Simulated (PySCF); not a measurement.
## Electronic structure of C$_{3}$H$_{7}$ClO$_{2}$Si$_{2}$ in real space

Input

```
{"job": {"kind": "nmr", "xc": "PBE0", "basis": "pcSseg-1"}, "charge": 0, "multiplicity": 1}
C     -2.338866     0.447088     0.901254
C     -1.499591     0.261341    -0.097096
C     -1.417671     0.916137    -1.448703
O     -0.286001     0.209262    -1.977682
Si     0.000159    -0.737432    -0.649019
Cl    -0.093434    -2.692136    -1.041777
O      1.373853    -0.436064     0.121435
Si     2.994398    -0.436911     0.327821
H     -2.264071    -0.118327     1.813856
H     -3.134501     1.174747     0.845833
H     -2.285815     0.737733    -2.085408
H     -1.196008     1.983815    -1.414079
H      3.133860     0.170347     1.646876
H      3.579215     0.358571    -0.747375
H      3.430059    -1.830181     0.276498
```

Launched as:

```sh
OMP_NUM_THREADS=1 python probes_run.py task.json out
```

Geometry: GFN2-xTB.

These are results of PySCF 2.14.0, PBE0/pcSseg-1, SCF density, gas phase, non-relativistic, not measurements.

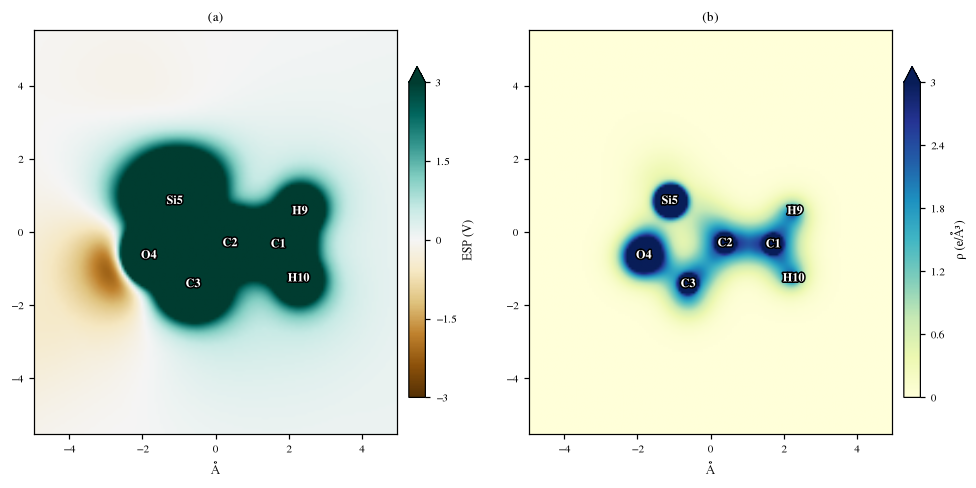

Figure 1. (a) molecular electrostatic potential; (b) electron density on the plane of atoms C3, O4 and Si5.

Question: What do the fields say about this system?

Answer: The section cuts through C, O, Si and H sites. C–C (1.32 Å): the density is about 2.3 e/Å³ at the midpoint. C–O (1.44 Å): ρ at the midpoint is about 1.9 e/Å³, with its minimum of 1.7 e/Å³ about 0.5 Å from C. C–Si (1.88 Å): ρ at the midpoint is about 0.92 e/Å³. C–H (1.08 Å): ρ is about 2 e/Å³ halfway. C–C (1.50 Å): ρ is about 1.7 e/Å³ halfway. In this plane, outside the dense part of the molecule, the potential is most negative (−2.1 V) near O4.

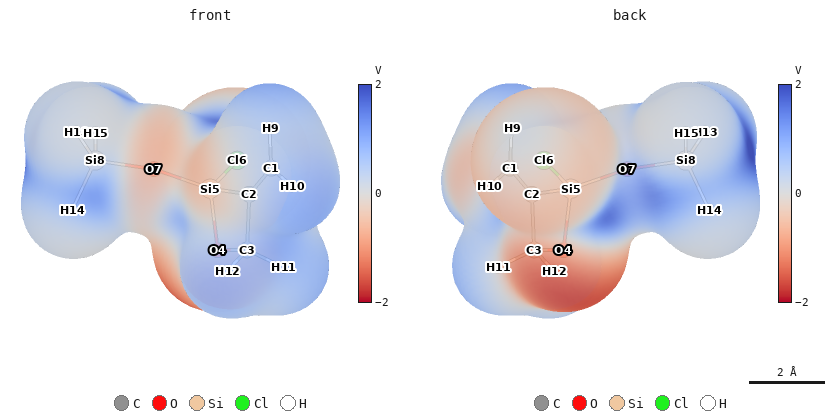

Figure 2. The molecular electrostatic potential painted on the density surface at 0.002 e/bohr³, seen from the front and from behind; red is negative and blue positive.

Question: Where is the surface potential most negative and most positive?

Answer: The most negative region (about −1.6 V, or −37 kcal/mol for a unit charge) lies over O4, the most positive (about +1.9 V, or +44 kcal/mol for a unit charge) over Si8. O4 is a likely acceptor of a hydrogen bond.

Question: How polar is the molecule by this calculation?

Answer: Its dipole moment is 1.90 D.

The PBE0/pcSseg-1 NMR shielding run behind this (15 atoms in its input) took 66 s on one thread of Arm Neoverse N1, with a peak memory of 0.85 GiB. The host was shared, so the time is rough.
